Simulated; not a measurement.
# Sb on the Ga site in GaN: how the atoms around it move

Sb on the Ga site in GaN, a crystal with space group F4̄3m: charge state +2, in a supercell of 54 atoms. The atoms were relaxed with r²SCAN.

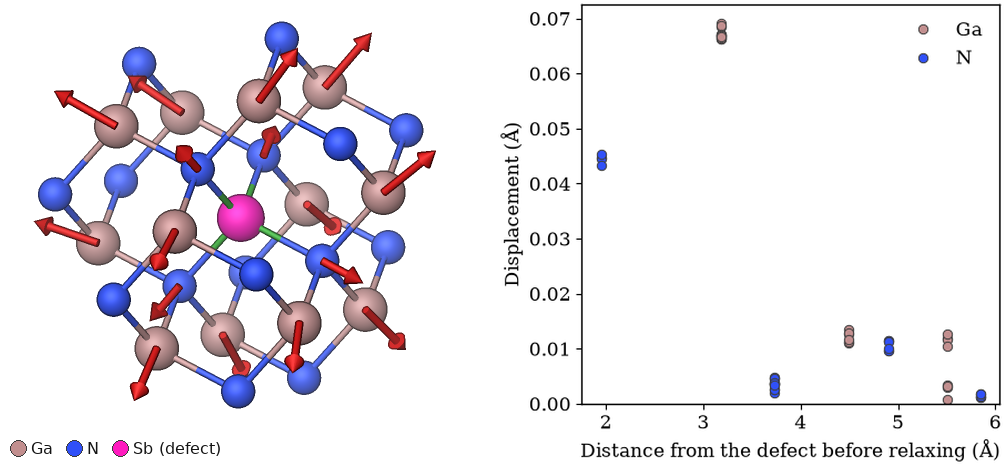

Left: the surroundings of the defect before relaxing, with arrows 22 times as long as the displacements. Right: how far each other atom moves.

The nearest neighbours of the Sb atom are four N. Their distance from it grows from 1.95 to 1.99 Å on average. The largest displacement of another atom is 0.07 Å; beyond 4.8 Å, half the shortest distance between a defect and its periodic image, no atom moves by more than 0.02 Å.

The run (relaxation of atoms, r2SCAN, Ga26SbN27, 54 atoms, charge +2, k-mesh 2×2×2, cutoff 500 eV) took 3.7 min on 4 threads of Arm Neoverse V2, shared host.
